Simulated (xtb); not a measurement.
Geometry relaxation, with input and output: CH$_{7}$GaO (part 1 of 3)

- system: CH$_{7}$GaO, SMILES C[OH+][GaH3-]
- method: GFN1-xTB (xtb 6.7.1 later snapshot)

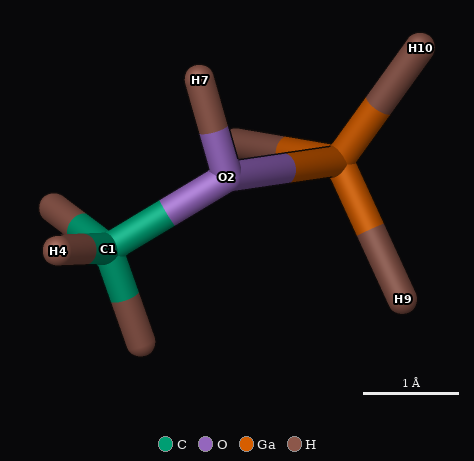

**Figure 1.** The structure as given in the input (stick view, seen at a tilt; atoms are numbered from 1 in the order of the input). Sticks mark near contacts. Bond lengths as drawn: C–H 1.05 to 1.10 Å, C–O 1.47 Å, Ga–H 1.56 to 1.61 Å, Ga–O 2.02 Å and H–O 1.11 Å.

## Input (mol.xyz)
```
10
start
C     -1.094770     0.671100    -0.702460
O      0.332720     0.364030    -0.570910
Ga     0.991590    -0.681350     1.023420
H     -1.321940     1.220150    -1.574180
H     -1.629050    -0.285310    -0.624810
H     -1.307190     1.185480     0.250860
H      0.590340    -0.229790    -1.467340
H     -0.164250    -1.724210     1.180640
H      0.973360     0.519370     2.090840
H      2.400730    -1.005820     0.357990
```

## File .CHRG
```
0
```

## File .UHF
```
0
```

Run on 1 thread of Arm Neoverse V2, 24 GiB of memory available, shared host.

Launched with:
```bash
xtb mol.xyz --gfn 1 --ohess loose | tee run.log
```

## Output
```
* xtb version 6.7.1
   ID    Z sym.   atoms
    1    6 C      1
    2    8 O      2
    3   31 Ga     3
    4    1 H      4-10

           -------------------------------------------------
          |                Calculation Setup                |
           -------------------------------------------------

          program call               : xtb mol.xyz --gfn 1 --ohess loose
          coordinate file            : mol.xyz
          omp threads                :                     1

           -------------------------------------------------
          |                 G F N 1 - x T B                 |
           -------------------------------------------------

      * Hamiltonian:
        H0-scaling (s, p, d)           1.850000    2.250000    2.000000
        zeta-weighting                 0.000000
      * Dispersion:
        s8                             2.400000
        a1                             0.630000
        a2                             5.000000
        s9                             0.000000
      * Repulsion:
        kExp                           1.500000
        rExp                           1.000000
      * Coulomb:
        alpha                          2.000000
        third order                    atomic
        anisotropic                    false
      * Halogen bond correction:
        rad-scale                      1.300000
        damping                        0.440000

          ...................................................
          :                      SETUP                      :
          :.................................................:
          :  # basis functions                  32          :
          :  # atomic orbitals                  31          :
          :  # shells                           21          :
          :  # electrons                        20          :
          :  # halogen bonds                     0          :
          :  max. iterations                   250          :
          :  Hamiltonian                  GFN1-xTB          :
          :  restarted?                      false          :
          :  GBSA solvation                  false          :
          :  PC potential                    false          :
          :  electronic temp.          300.0000000     K    :
          :  accuracy                    1.0000000          :
          :  -> integral cutoff          0.2500000E+02      :
          :  -> integral neglect         0.1000000E-07      :
          :  -> SCF convergence          0.1000000E-05 Eh   :
          :  -> wf. convergence          0.2000000E-04 e    :
          :  Broyden damping             0.4000000          :
          :  net charge                          0          :
          :  unpaired electrons                  0          :
          ...................................................

 iter      E             dE          RMSdq      gap      omega  full diag
   1    -11.9287317 -0.119287E+02  0.568E+00    7.97       0.0  T
   2    -11.9720398 -0.433081E-01  0.332E+00    6.92       1.0  T
   3    -11.9746361 -0.259623E-02  0.892E-01    5.72       1.0  T
   4    -11.9754941 -0.858051E-03  0.168E-01    5.81       1.0  T
   5    -11.9756482 -0.154089E-03  0.385E-02    5.82       1.0  T
   6    -11.9756524 -0.419200E-05  0.138E-02    5.87       2.3  T
   7    -11.9756535 -0.106613E-05  0.460E-03    5.88       6.9  T
   8    -11.9756536 -0.107579E-06  0.337E-04    5.88      93.9  T
   9    -11.9756536 -0.372525E-09  0.653E-05    5.88     484.1  T
  10    -11.9756536 -0.977707E-11  0.182E-05    5.88    1735.5  T

   *** convergence criteria satisfied after 10 iterations ***

         #    Occupation            Energy/Eh            Energy/eV
      -------------------------------------------------------------
         1        2.0000           -0.8204929             -22.3267
       ...           ...                  ...                  ...
         4        2.0000           -0.6180085             -16.8169
         5        2.0000           -0.6055882             -16.4789
         6        2.0000           -0.5416922             -14.7402
         7        2.0000           -0.5228031             -14.2262
         8        2.0000           -0.4984057             -13.5623
         9        2.0000           -0.4262034             -11.5976
        10        2.0000           -0.4159300             -11.3180 (HOMO)
        11                         -0.1999850              -5.4419 (LUMO)
        12                         -0.1712821              -4.6608
        13                         -0.1270965              -3.4585
        14                         -0.1210328              -3.2935
        15                         -0.0847210              -2.3054
       ...                                ...                  ...
        31                          0.9153887              24.9090
      -------------------------------------------------------------
                  HL-Gap            0.2159450 Eh            5.8762 eV
             Fermi-level           -0.3079575 Eh           -8.3799 eV

 SCC (total)                   0 d,  0 h,  0 min,  0.005 sec
 SCC setup                      ...        0 min,  0.000 sec (  1.215%)
 Dispersion                     ...        0 min,  0.000 sec (  0.576%)
 classical contributions        ...        0 min,  0.000 sec (  0.127%)
 integral evaluation            ...        0 min,  0.001 sec ( 22.397%)
 iterations                     ...        0 min,  0.002 sec ( 32.670%)
 molecular gradient             ...        0 min,  0.002 sec ( 40.635%)
 printout                       ...        0 min,  0.000 sec (  2.200%)

         :::::::::::::::::::::::::::::::::::::::::::::::::::::
         ::                     SUMMARY                     ::
         :::::::::::::::::::::::::::::::::::::::::::::::::::::
         :: total energy             -11.901246533771 Eh    ::
         :: gradient norm              0.141644952284 Eh/a0 ::
         :: HOMO-LUMO gap              5.876162849699 eV    ::
         ::.................................................::
         :: SCC energy               -11.975653571267 Eh    ::
         :: -> electrostatic           0.043844681350 Eh    ::
         :: repulsion energy           0.076716821538 Eh    ::
         :: dispersion energy         -0.002309784042 Eh    ::
         :: halogen bond corr.         0.000000000000 Eh    ::
         :: add. restraining           0.000000000000 Eh    ::
         :: total charge               0.000000000000 e     ::
         :::::::::::::::::::::::::::::::::::::::::::::::::::::

      -----------------------------------------------------------
     |                   =====================                   |
     |                        A N C O P T                        |
     |                   =====================                   |
     |               Approximate Normal Coordinate               |
     |                Rational Function Optimizer                |
      -----------------------------------------------------------

          ...................................................
          :                      SETUP                      :
          :.................................................:
          :   optimization level             loose          :
          :   max. optcycles                   200          :
          :   ANC micro-cycles                  20          :
          :   degrees of freedom                24          :
          :.................................................:
          :   RF solver                   davidson          :
          :   write xtbopt.log                true          :
          :   linear?                        false          :
          :   energy convergence         0.5000000E-04 Eh   :
          :   grad. convergence          0.4000000E-02 Eh/α :
          :   maximum RF displ.          1.0000000          :
          :   Hlow (freq-cutoff)         0.1000000E-01      :
          :   Hmax (freq-cutoff)         5.0000000          :
          :   S6 in model hess.         20.0000000          :
          ...................................................

generating ANC from exact Hessian ...
Using Lindh-Hessian (1995)
 Shifting diagonal of input Hessian by    9.1565936929718372E-003
 Lowest  eigenvalues of input Hessian
    0.000000    0.000000    0.000000    0.000000    0.000000    0.000000
    0.010000    0.011972    0.012425    0.013335    0.015311    0.016371
    0.019374    0.022295    0.036917    0.058254    0.094420    0.098972
 Highest eigenvalues
    0.407836    0.508463    0.859628    1.068682    1.183252    1.326538

........................................................................
.............................. CYCLE    1 ..............................
........................................................................

 iter      E             dE          RMSdq      gap      omega  full diag
   1    -11.9756536 -0.119757E+02  0.441E-06    5.88       0.0  T
   2    -11.9756536 -0.923706E-13  0.897E-07    5.88   35246.3  T
   3    -11.9756536 -0.124345E-13  0.226E-07    5.88  100000.0  T
     SCC iter.                  ...        0 min,  0.001 sec
     gradient                   ...        0 min,  0.002 sec
 * total energy  :   -11.9012465 Eh     change       -0.8242296E-12 Eh
   gradient norm :     0.1416449 Eh/α   predicted     0.0000000E+00 (-100.00%)
   displ. norm   :     0.2567959 α      lambda       -0.2412737E-01
   maximum displ.:     0.1330020 α      in ANC's #21, #7, #4, ...

........................................................................
.............................. CYCLE    2 ..............................
........................................................................

 iter      E             dE          RMSdq      gap      omega  full diag
   1    -12.0012904 -0.120013E+02  0.198E-01    6.48       0.0  T
   2    -12.0013918 -0.101443E-03  0.853E-02    6.52       1.0  T
   3    -12.0013967 -0.494301E-05  0.287E-02    6.53       1.1  T
   4    -12.0013968 -0.673480E-07  0.450E-03    6.53       7.0  T
   5    -12.0013969 -0.703860E-07  0.715E-04    6.53      44.3  T
   6    -12.0013969 -0.170877E-08  0.960E-05    6.53     329.3  T
   7    -12.0013969 -0.460894E-10  0.139E-05    6.53    2281.5  T
     SCC iter.                  ...        0 min,  0.001 sec
     gradient                   ...        0 min,  0.002 sec
 * total energy  :   -11.9184451 Eh     change       -0.1719859E-01 Eh
   gradient norm :     0.0578292 Eh/α   predicted    -0.1285921E-01 ( -25.23%)
   displ. norm   :     0.2397703 α      lambda       -0.7967554E-02
   maximum displ.:     0.1045148 α      in ANC's #3, #21, #4, ...

........................................................................
.............................. CYCLE    3 ..............................
........................................................................

 iter      E             dE          RMSdq      gap      omega  full diag
   1    -12.0171874 -0.120172E+02  0.144E-01    6.75       0.0  T
   2    -12.0172275 -0.401410E-04  0.698E-02    6.78       1.0  T
   3    -12.0172299 -0.240561E-05  0.194E-02    6.80       1.6  T
   4    -12.0172301 -0.139453E-06  0.260E-03    6.81      12.2  T
   5    -12.0172301 -0.243431E-07  0.753E-04    6.81      42.0  T
   6    -12.0172301 -0.188220E-08  0.825E-05    6.81     383.5  T
   7    -12.0172301 -0.325766E-10  0.719E-06    6.81    4400.9  T
     SCC iter.                  ...        0 min,  0.001 sec
     gradient                   ...        0 min,  0.002 sec
 * total energy  :   -11.9210045 Eh     change       -0.2559338E-02 Eh
   gradient norm :     0.0439248 Eh/α   predicted    -0.4212803E-02 (  64.61%)
   displ. norm   :     0.1884293 α      lambda       -0.2554436E-02
   maximum displ.:     0.1084521 α      in ANC's #4, #3, #9, ...

........................................................................
.............................. CYCLE    4 ..............................
........................................................................

 iter      E             dE          RMSdq      gap      omega  full diag
   1    -12.0123272 -0.120123E+02  0.409E-02    6.73       0.0  T
   2    -12.0123313 -0.409368E-05  0.194E-02    6.73       1.6  T
   3    -12.0123315 -0.186311E-06  0.612E-03    6.73       5.2  T
   4    -12.0123315 -0.136889E-07  0.432E-04    6.73      73.1  T
   5    -12.0123315 -0.123824E-08  0.107E-04    6.73     294.3  T
   6    -12.0123315 -0.349054E-10  0.232E-05    6.73    1365.2  T
     SCC iter.                  ...        0 min,  0.001 sec
     gradient                   ...        0 min,  0.002 sec
 * total energy  :   -11.9224142 Eh     change       -0.1409770E-02 Eh
   gradient norm :     0.0081578 Eh/α   predicted    -0.1322566E-02 (  -6.19%)
   displ. norm   :     0.1680987 α      lambda       -0.5511999E-03
   maximum displ.:     0.1175452 α      in ANC's #3, #4, #9, ...

........................................................................
.............................. CYCLE    5 ..............................
........................................................................

 iter      E             dE          RMSdq      gap      omega  full diag
   1    -12.0118011 -0.120118E+02  0.298E-02    6.71       0.0  T
   2    -12.0118042 -0.317106E-05  0.133E-02    6.72       2.4  T
   3    -12.0118045 -0.297732E-06  0.428E-03    6.72       7.4  T
   4    -12.0118046 -0.571531E-08  0.767E-04    6.72      41.2  T
   5    -12.0118046 -0.807509E-09  0.151E-04    6.72     209.4  T
   6    -12.0118046 -0.708429E-10  0.167E-05    6.72    1888.9  T
     SCC iter.                  ...        0 min,  0.001 sec
     gradient                   ...        0 min,  0.002 sec
 * total energy  :   -11.9228203 Eh     change       -0.4060523E-03 Eh
   gradient norm :     0.0089794 Eh/α   predicted    -0.2833871E-03 ( -30.21%)
   displ. norm   :     0.2393369 α      lambda       -0.5468130E-03
   maximum displ.:     0.1680209 α      in ANC's #3, #2, #4, ...
```

Timing: the xtb run behind this (10 atoms in its input) needed 0.28 s on one thread of Arm Neoverse V2. The machine was shared with other jobs.
